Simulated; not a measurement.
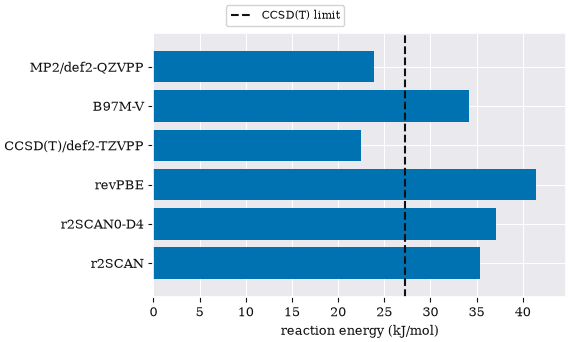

Electronic reaction energy of CH₄GeS (C[S][GeH]) [singlet] + C₂H₇N (CNC) → C₂H₇GeN (C[N](C)[GeH]) [singlet] + CH₄S (CS) (SMILES in brackets) at several levels (functionals in def2-TZVPP unless a basis is named), isolated molecules at PBE0-D4 triple-zeta geometries, minima by their frequencies, no zero-point or thermal terms. The line is frozen-core CCSD(T) at the basis limit (MP2 extrapolated from triple and quadruple zeta, plus CCSD(T) less MP2 in a smaller set). No dispersion term is added to revPBE and r2SCAN. The distance of MP2/def2-QZVPP and CCSD(T)/def2-TZVPP to the limit includes basis error. The limit lies 4.8 kJ/mol from CCSD(T)/def2-TZVPP, so the line itself is uncertain by a part of that.

Which level comes closest to the line (CCSD(T) limit), and which misses most?

Closest MP2/def2-QZVPP (23.9 kJ/mol), against 27.3 kJ/mol; farthest revPBE (41.4 kJ/mol).

Give the values.

| level | kJ/mol | less CCSD(T) limit |
| --- | --- | --- |
| MP2/def2-QZVPP | 23.9 | −3.4 |
| B97M-V | 34.2 | 6.9 |
| CCSD(T)/def2-TZVPP | 22.5 | −4.8 |
| revPBE | 41.4 | 14.1 |
| r2SCAN0-D4 | 37.1 | 9.8 |
| r2SCAN | 35.4 | 8.1 |
| CCSD(T) limit | 27.3 | 0.0 |

Caveats: no scalar relativity up to krypton; outer-core shells are correlated without core-valence functions, which makes the correlated values less sure.
